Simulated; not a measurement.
# Re/LiH/Ir, plane by plane

A film of LiH between Re and Ir, with empty space beyond the electrodes. The atoms were relaxed with PBE.

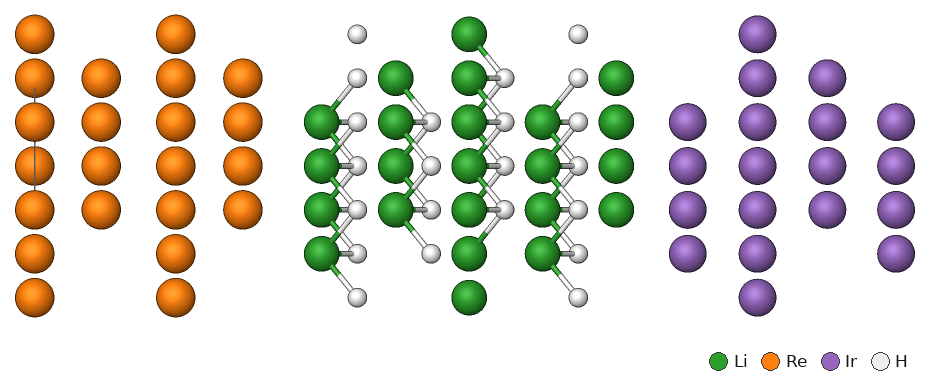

LiH has the rock-salt structure here. Left to right the picture shows four planes of Re, nine planes that each hold Li or H, and four planes of Ir. From its first to its last plane the LiH film measures 9.30 Å. Next to it the electrodes' nearest planes stand 2.49 Å away on the left and 2.25 Å on the right. To share one net in the plane, the materials are stretched (+) or compressed (−) along the interface: LiH by −2.3 % and Ir by +1.2 %.

```
plane  atoms  distance to the next (Å)
    1   1 Re                      2.10
    2   1 Re                      2.35
    3   1 Re                      2.12
    4   1 Re                      2.49
    5   1 Li                      1.13
    6    1 H                      1.21
    7   1 Li                      1.12
    8    1 H                      1.20
    9   1 Li                      1.12
   10    1 H                      1.20
   11   1 Li                      1.13
   12    1 H                      1.20
   13   1 Li                      2.25
   14   1 Ir                      2.20
   15   1 Ir                      2.20
   16   1 Ir                      2.17
   17   1 Ir
```

Cost of the run (relaxation of atoms, PBE, Li5Re4H4Ir4, 17 atoms, k-mesh 12×12×1, cutoff 420 eV): 67 s of wall time on 4 threads of Arm Neoverse V1, shared host.
